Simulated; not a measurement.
This input was run:

```
crystal:
  lattice:
    - [8.1273130863, 0.0, 0.0]
    - [0.0, 8.1273130863, 0.0]
    - [0.0, 0.0, 3.5165664005]
  atoms:
    - { symbol: Ge, position: [0.5, 0.5, 0.5] }
    - { symbol: Br, position: [0.0, 0.3505385611, 0.5] }
    - { symbol: Br, position: [0.0, 0.6494614389, 0.5] }
    - { symbol: Br, position: [0.6494614389, 0.0, 0.5] }
    - { symbol: Br, position: [0.3505385611, 0.0, 0.5] }
    - { symbol: Br, position: [0.0, 0.0, 0.5] }
basis:
  ecutwfc: 420
kpoints:
  mp_grid: { grid: [6, 6, 12] }
  band_path:
    path:
      - [[0.0, 0.0, 0.0], [0.0, 0.5, 0.0], [0.5, 0.5, 0.0], [0.0, 0.0, 0.0], [0.0, 0.0, 0.5], [0.0, 0.5, 0.5], [0.5, 0.5, 0.5], [0.0, 0.0, 0.5]]
      - [[0.0, 0.5, 0.0], [0.0, 0.5, 0.5]]
      - [[0.5, 0.5, 0.0], [0.5, 0.5, 0.5]]
    npoints: 14
hamiltonian:
  xc: pbe
scf:
  occupations: { method: gaussian, width: 0.1 }
  n_extra_bands: 15
output:
  forces: true
  stress: true
  eigenvalues: true
  populations: true
  dos: { projected: true, de: 0.02, nscf_kmesh: { grid: [8, 8, 15] } }
  bader: true
  write_density: true
  write_potential: true
  elf: true
  volumetric_format: npy
```

Launched with:
```bash
dft run input.yaml --threads 1 --pin off --max-ram 2560MiB --backend cpu --events-out ev --progress --plain --runs-dir out
```

What will the band structure and density of states look like? The path is Γ–X–M–Γ–Z–R–A–Z|X–R|M–A.

A metal: bands cross the Fermi level along this path. At Γ the nearest levels lie 0.06 eV below and 0.11 eV above the Fermi level. The density of states at the Fermi level isn't well fixed here: it changes fast, and within 0.3 eV it runs from 2.1 to 7.1 per eV and cell.

The structure is an invented one, so it need not be a known or stable phase.

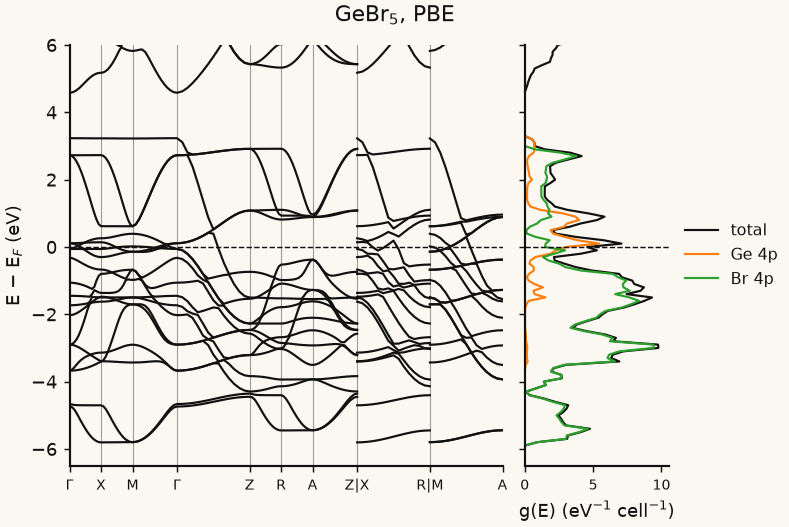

Band structure and density of states. Energies are counted from the Fermi level. The partial curves are projected on Löwdin-orthogonalised atomic shells.

Timing: the PBE single point behind this (6 atoms in its input) took 66 s of wall time on one thread of AMD EPYC 9R45 (Zen 5), with a peak memory of 1 GiB. The host was shared, so the time is rough. The program was a development build.
